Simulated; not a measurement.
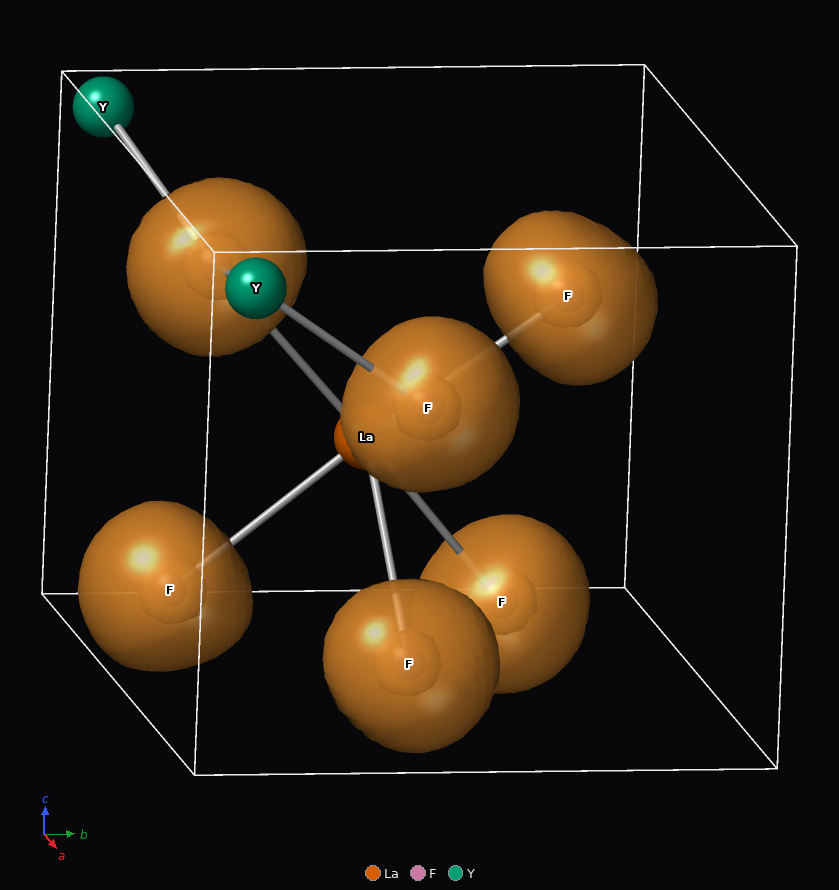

The picture shows: LaYF6. Isosurface of the electron localisation function at 0.7 (orange), seen at an oblique angle. Core shells and regions of very low density are left out. Sticks mark near contacts.

Space group P1; a cell that goes back to a database of computed crystals (as listed there, or changed since), not necessarily the ambient phase; started from the TaNbAl6-123 prototype, which need not be the ambient phase; changed on purpose from its base cell (shaken).

All numbers below come from an electronic-structure code, DFT, PBEsol, plane waves, PAW.

In a PAW calculation such maps are meaningful between the atoms, not at the nuclei.

### Describe the localisation domains.

The surface consists of six regions wrapped around F (the valence shell of each), counted in one cell of 8 atoms. Regions shared between cells count once. Profiles from the grid: Y–F (2.14 Å): the ELF peaks at about 0.80 in the valence shell of F, 0.6 Å from its nucleus, and drops to about 0.15 between the two atoms; a largely ionic contact. La–F (2.31 Å): the ELF is about 0.30 at the midpoint and 0.15 at its lowest between the atoms (a largely ionic contact).

Timing: the PBEsol relaxation behind this (8 atoms in its input) took 12 min (wall time) on 4 threads of Arm Neoverse V1, with a peak memory of 0.66 GiB. The command was `dft run input.yaml --threads 4 --pin off --max-ram 4608MiB --backend cpu --events-out ev --progress --plain --runs-dir out`. The host was shared with other jobs. The program was a development build.
